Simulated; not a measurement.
# Run report: SiNH6ClOF2, geometry relaxation (part 2 of 2)

Continued. System: SiNH6ClOF2. Method: RKS PBE0/6-31G*. The input holds or restrains some coordinates. It belongs to a series of runs on one base structure; here: pulled along the bonds that form and break, towards end A.

Geometry of the input (Å):
```
Si -0.7644  0.9276  -1.0181
Cl 1.6685  1.1753  -0.5480
F  -0.3100  0.6084  -2.5095
F  -2.3426  0.6389  -1.2587
H  -0.8725  2.1916  -0.3541
H  0.4302  -0.9303  0.9336
N  -0.5956  -0.8788  0.0747
H  1.8966  0.0260  0.7533
O  1.5044  -0.8173  1.6173
H  -1.4810  -1.0516  0.5297
H  -0.4360  -1.6084  -0.6073
H  1.3024  -0.2813  2.3871
```

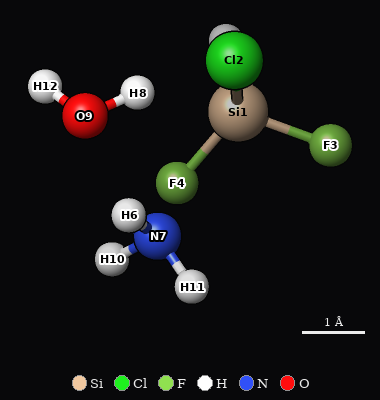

The geometry at step 10 of the log (ball-and-stick view, seen at a tilt; atoms are numbered from 1 in the order of the input).

Trajectory as extended XYZ, continued
```
12
Properties=species:S:1:pos:R:3:forces:R:3 step=3 energy=-29453.62339
Si   -0.7002    1.1945   -1.1826   -0.3850  -3.7226   0.8106
Cl    1.4716    1.3559   -0.7881   -0.3770  -0.1213   0.4125
F    -0.3020    0.6169   -2.5815   -0.2527   0.0304  -1.7914
F    -2.2910    0.6511   -1.2441    1.7066   0.5978   0.3036
H    -0.8808    2.2692   -0.3382   -0.6711   2.1751   0.8551
H     0.1419   -1.0102    0.7833    4.7826   0.2202   4.0059
N    -0.5788   -1.1375    0.2327   -4.4223   1.3782  -5.2035
H     1.9598   -0.1873    1.0344    0.4983   1.5674  -1.5806
O     1.8245   -0.7704    1.7490   -0.8540  -1.1671   2.1343
H    -1.5155   -1.0791    0.5485   -0.6574  -0.2706   0.5047
H    -0.4400   -1.6458   -0.6190    0.0752  -0.4849  -0.0157
H     1.3104   -0.2572    2.4055    0.5568  -0.2026  -0.4354
12
Properties=species:S:1:pos:R:3:forces:R:3 step=4 energy=-29453.58794
Si   -0.6793    1.2810   -1.2595   -0.8470  -2.7094   1.0680
Cl    1.4211    1.4098   -0.8368   -0.1037  -0.2406   0.4253
F    -0.3280    0.6497   -2.6590   -0.2654   0.2795  -1.4174
F    -2.2402    0.6740   -1.2335    1.6080   0.5871   0.1864
H    -0.9076    2.3482   -0.3495   -0.5234   1.4185   0.1035
H     0.1102   -1.0608    0.8183    1.8227  -0.0041   1.5795
N    -0.6432   -1.2711    0.2536   -1.1274   0.9059  -2.1121
H     2.0115   -0.2216    1.0807    0.3403   0.8656  -1.2298
O     1.9829   -0.7473    1.8637   -1.3020  -0.0973   1.7259
H    -1.5793   -1.1120    0.5446   -0.4872  -0.1147   0.1528
H    -0.4663   -1.6910   -0.6388   -0.1117  -0.3051   0.0094
H     1.3183   -0.2588    2.4162    0.9968  -0.5855  -0.4914
12
Properties=species:S:1:pos:R:3:forces:R:3 step=5 energy=-29453.96645
Si   -0.6494    1.3121   -1.2937   -0.8945  -1.4218   0.6850
Cl    1.4225    1.4003   -0.8241   -0.4022  -0.4373   0.2151
F    -0.4081    0.7784   -2.7810    0.0132   0.7073  -0.2952
F    -2.1690    0.6846   -1.1899    1.0532   0.0216   0.2555
H    -0.9816    2.4632   -0.4415    0.0596   0.6209  -0.5725
H     0.0986   -1.1675    0.8643    0.1489  -0.3722   0.2772
N    -0.6766   -1.3524    0.2547    0.3453   1.1344  -0.5764
H     2.0669   -0.2482    1.1092    0.1948   0.1184  -0.0682
O     2.0285   -0.7374    1.9426   -0.9728   0.4210   0.3860
H    -1.6154   -1.1428    0.5288   -0.1289  -0.1342  -0.0024
H    -0.4943   -1.7741   -0.6366   -0.1431  -0.2419   0.0551
H     1.3778   -0.2161    2.4671    0.7265  -0.4163  -0.3591
12
Properties=species:S:1:pos:R:3:forces:R:3 step=6 energy=-29454.50706
Si   -0.6418    1.3948   -1.3266   -0.5735  -1.7238   0.5509
Cl    1.4202    1.3822   -0.8153   -0.7187  -0.3048   0.1455
F    -0.4448    0.9535   -2.8550   -0.0084   0.8628  -0.0369
F    -2.0609    0.6108   -1.1152    0.8407   0.4444   0.1160
H    -1.0110    2.6091   -0.5750    0.1189   0.4324  -0.6777
H     0.0625   -1.3379    0.9133   -0.9172  -0.3285  -0.6086
N    -0.6965   -1.2923    0.2039    1.3110   0.5976  -0.3635
H     2.1390   -0.1995    1.1471   -0.0328  -0.2847   0.3519
O     1.9939   -0.7541    1.9397   -0.6391   0.7476   0.0292
H    -1.6482   -1.2466    0.5560    0.4184  -0.3625  -0.0665
H    -0.5526   -1.9475   -0.5800   -0.3396   0.3877   0.9815
H     1.4403   -0.1723    2.5073    0.5403  -0.4682  -0.4217
12
Properties=species:S:1:pos:R:3:forces:R:3 step=7 energy=-29454.87748
Si   -0.6689    1.4184   -1.3557    0.0100  -0.5831   0.0402
Cl    1.3638    1.3221   -0.7794   -0.7943  -0.2812  -0.0117
F    -0.5054    1.1226   -2.9307    0.0185   0.6231   0.4470
F    -2.0494    0.6259   -1.1140    0.4774  -0.0010   0.2347
H    -1.0178    2.7105   -0.7099    0.1359   0.0384  -0.6045
H     0.0485   -1.5141    0.9704   -0.9951   0.4362  -1.0368
N    -0.6386   -1.2644    0.2052    1.2033  -0.6393   0.2303
H     2.1812   -0.2320    1.1767   -0.1563  -0.2865   0.3184
O     1.9665   -0.7677    1.9647   -0.4109   0.7067   0.1437
H    -1.5928   -1.2795    0.5671    0.3058  -0.1841  -0.0591
H    -0.5513   -2.0061   -0.5193   -0.2434   0.6782   0.7585
H     1.4642   -0.1357    2.5250    0.4491  -0.5075  -0.4607
12
Properties=species:S:1:pos:R:3:forces:R:3 step=8 energy=-29455.13893
Si   -0.7267    1.4388   -1.3952    0.6289  -0.2553   0.0436
Cl    1.2612    1.1775   -0.7397   -0.8477   0.0648  -0.2130
F    -0.5813    1.2540   -2.9789    0.0259   0.2938   0.2429
F    -2.0433    0.5937   -1.0898    0.1441  -0.0553   0.1944
H    -1.0468    2.7811   -0.8734    0.0606   0.0247  -0.2816
H     0.1006   -1.4855    0.9514   -0.4757   0.2231  -0.5412
N    -0.5697   -1.2358    0.1994    0.4994  -0.3451   0.1770
H     2.1629   -0.3185    1.2267   -0.1001  -0.1779   0.2303
O     1.9811   -0.8156    2.0435   -0.2597   0.4024   0.0290
H    -1.5148   -1.2432    0.5772    0.1554  -0.1591  -0.0043
H    -0.5176   -1.9767   -0.5097   -0.0912   0.2796   0.3885
H     1.4945   -0.1696    2.5884    0.2599  -0.2958  -0.2656
12
Properties=species:S:1:pos:R:3:forces:R:3 step=9 energy=-29455.21762
Si   -0.7356    1.4544   -1.4102    0.5986   0.1809   0.4658
Cl    1.2219    1.1374   -0.7207   -0.7360   0.1764  -0.3274
F    -0.6675    1.2790   -2.9898    0.0061  -0.1607   0.0035
F    -1.9966    0.6300   -0.8987    0.0734   0.1624  -0.1568
H    -0.9981    2.8571   -1.0446   -0.0015  -0.0257  -0.0644
H     0.1765   -1.4802    0.8549   -0.0029  -0.0274   0.0223
N    -0.5297   -1.2440    0.1582   -0.0809  -0.2140   0.0835
H     2.0505   -0.3938    1.2495    0.0145  -0.0698   0.1548
O     1.9386   -0.8133    2.1177   -0.0554   0.0384  -0.2245
H    -1.4405   -1.3272    0.6078    0.1377   0.0113  -0.0318
H    -0.5077   -1.9696   -0.5537    0.0522  -0.0676   0.0517
H     1.4880   -0.1296    2.6295   -0.0058  -0.0043   0.0234
12
Properties=species:S:1:pos:R:3:forces:R:3 step=10 energy=-29455.27166
Si   -0.7495    1.4994   -1.3564    0.5867  -0.0317  -0.3076
Cl    1.2028    1.1963   -0.6487   -0.8094   0.3319  -0.1292
F    -0.6579    1.1251   -2.9127   -0.1349  -0.0042   0.4355
F    -2.0147    0.7440   -0.7449    0.2309   0.3810  -0.0309
H    -1.0104    2.9620   -1.2119    0.0950  -0.4167   0.0484
H     0.1775   -1.4517    0.7766    0.1219   0.0023   0.0121
N    -0.5235   -1.2957    0.0526   -0.2869  -0.5547  -0.0957
H     2.1108   -0.3401    1.2866   -0.0969  -0.3504   0.4596
O     1.9099   -0.8364    2.1066    0.0365   0.3526  -0.5330
H    -1.4272   -1.3112    0.5308    0.1921   0.0306  -0.1484
H    -0.5227   -2.1321   -0.5438    0.0683   0.3144   0.2612
H     1.5049   -0.1595    2.6652   -0.0032  -0.0552   0.0279
12
Properties=species:S:1:pos:R:3:forces:R:3 step=11 energy=-29455.35886
Si   -0.7501    1.5007   -1.3339    0.6169   0.1474  -0.1629
Cl    1.1975    1.2780   -0.5835   -0.7912   0.1888  -0.1535
F    -0.7196    0.9620   -2.8409   -0.0547   0.0866   0.4306
F    -2.0193    0.8759   -0.6004    0.2325   0.1538   0.0830
H    -0.9525    2.9838   -1.2975    0.0395  -0.4973  -0.0824
H     0.1961   -1.4362    0.7057    0.1257  -0.0047   0.0247
N    -0.5033   -1.3348   -0.0288   -0.3899  -0.4219  -0.1800
H     2.0954   -0.3255    1.3010   -0.0815  -0.3239   0.3931
O     1.8749   -0.8334    2.1070    0.0315   0.3410  -0.4815
H    -1.4064   -1.3004    0.4508    0.2143  -0.0135  -0.1711
H    -0.5087   -2.2145   -0.5621    0.0673   0.4108   0.2748
H     1.4960   -0.1555    2.6826   -0.0105  -0.0672   0.0251
12
Properties=species:S:1:pos:R:3:forces:R:3 step=12 energy=-29455.43936
Si   -0.7353    1.5115   -1.3116    0.3473  -0.0090   0.2657
Cl    1.2012    1.3597   -0.5023   -0.8729   0.1739  -0.2814
F    -0.7561    0.8152   -2.7472    0.0228   0.1270   0.3121
F    -1.9648    0.9707   -0.4388    0.4240   0.2760  -0.1147
H    -0.9505    2.9916   -1.4356    0.0964  -0.5637  -0.0502
H     0.1858   -1.4150    0.6532    0.1632   0.0065   0.0973
N    -0.5088   -1.3488   -0.0877   -0.3185  -0.1830  -0.1482
H     2.1037   -0.3225    1.3112   -0.0040  -0.0877   0.0507
O     1.8463   -0.8364    2.0911   -0.0328   0.0646  -0.1337
H    -1.4146   -1.3246    0.3827    0.1432   0.0116  -0.1245
H    -0.4856   -2.2365   -0.5948    0.0567   0.2168   0.1074
H     1.4788   -0.1647    2.6797   -0.0253  -0.0330   0.0194
12
Properties=species:S:1:pos:R:3:forces:R:3 step=13 energy=-29455.51609
Si   -0.7409    1.5241   -1.2815    0.7357  -0.3693   0.2448
Cl    1.1577    1.4883   -0.3768   -0.8161   0.0853  -0.3336
F    -0.7438    0.6619   -2.6193    0.0033   0.1731   0.1947
F    -1.9326    1.0842   -0.3207    0.1394   0.1124   0.0207
H    -0.9449    2.9492   -1.5992   -0.0232  -0.0960  -0.0584
H     0.1734   -1.3627    0.6202    0.0591  -0.0350   0.0666
N    -0.5111   -1.3606   -0.1352   -0.0846   0.1670  -0.0456
H     2.1131   -0.3094    1.2912   -0.0053  -0.0215   0.0348
O     1.8657   -0.8622    2.0460   -0.0806  -0.0148  -0.0692
H    -1.4278   -1.3017    0.3015    0.0430  -0.0606  -0.0104
H    -0.4599   -2.2730   -0.5820    0.0165   0.0653  -0.0154
H     1.4510   -0.2380    2.6557    0.0128  -0.0057  -0.0288
12
Properties=species:S:1:pos:R:3:forces:R:3 step=14 energy=-29455.52470
Si   -0.7329    1.5249   -1.2737    0.7234  -0.3512   0.2796
Cl    1.1689    1.5024   -0.3767   -0.8080   0.0696  -0.3386
F    -0.7472    0.6504   -2.6016    0.0115   0.1358   0.1513
F    -1.9099    1.0952   -0.2913    0.1143   0.1147   0.0178
H    -0.9453    2.9429   -1.6133   -0.0170  -0.0735  -0.0439
H     0.1667   -1.3725    0.6182    0.0580  -0.0271   0.0755
N    -0.5162   -1.3651   -0.1384   -0.0624   0.1765  -0.0512
H     2.1073   -0.3069    1.2871   -0.0091  -0.0226   0.0359
O     1.8540   -0.8552    2.0432   -0.0723  -0.0191  -0.0731
H    -1.4345   -1.3213    0.2962    0.0393  -0.0534  -0.0078
H    -0.4551   -2.2693   -0.5997    0.0147   0.0544  -0.0193
H     1.4442   -0.2254    2.6502    0.0075  -0.0040  -0.0262
12
Properties=species:S:1:pos:R:3:forces:R:3 step=15 energy=-29455.53579
Si   -0.7266    1.5357   -1.2602    0.6142  -0.3263   0.5290
Cl    1.1726    1.5697   -0.3562   -0.7810   0.0389  -0.4309
F    -0.7874    0.5532   -2.5132    0.0094   0.1700   0.2656
F    -1.8606    1.2217   -0.1779    0.2212   0.0995  -0.2910
H    -0.9298    2.9165   -1.7464   -0.0137  -0.1500   0.0276
H     0.1314   -1.4697    0.7051   -0.0785   0.0240  -0.3575
N    -0.4984   -1.3427   -0.0990   -0.0902  -0.4218  -0.0933
H     2.0590   -0.3180    1.2538   -0.0379  -0.0878   0.1094
O     1.8659   -0.8570    2.0370   -0.1400   0.1231  -0.0746
H    -1.4492   -1.4154    0.2751    0.2846  -0.0285  -0.1816
H    -0.3680   -2.1529   -0.7324   -0.0702   0.6451   0.5840
H     1.3910   -0.2411    2.6144    0.0820  -0.0862  -0.0866
12
Properties=species:S:1:pos:R:3:forces:R:3 step=16 energy=-29455.56399
Si   -0.7162    1.5437   -1.2514    0.7582  -0.3582   0.3279
Cl    1.2384    1.5909   -0.4802   -0.8068  -0.0084  -0.3149
F    -0.8792    0.4626   -2.4034    0.0575   0.0648  -0.0102
F    -1.7969    1.3386   -0.1081   -0.0101   0.0785   0.0682
H    -0.9236    2.8711   -1.8481    0.0046   0.0235   0.0106
H     0.1675   -1.5052    0.6648    0.0026   0.0044   0.0400
N    -0.5086   -1.3304   -0.0778    0.0841   0.3040  -0.1023
H     1.9262   -0.2155    1.3041   -0.0137  -0.0300   0.0725
O     1.8578   -0.8564    2.0280   -0.0905  -0.0035  -0.0891
H    -1.4336   -1.5414    0.2835    0.0244  -0.0586   0.0055
H    -0.3170   -1.9859   -0.8297   -0.0331  -0.0169   0.0483
H     1.3854   -0.3721    2.7182    0.0228   0.0002  -0.0565
```

Summary

| quantity | value |
| --- | --- |
| outcome | converged under the restraints of the input |
| total energy | −29455.5640 eV |
| mean-field energy | −29455.5640 eV |
| largest force (length of the vector) at the end, held atoms and coordinates included | 0.900 eV/Å |
| wall time | 47 s (CPU time 89 s) |
| peak memory | 0.28 GiB |

Hardware: 2 threads of AMD EPYC 7R13 (Zen 3). The host was shared with other jobs. The program was a development build.
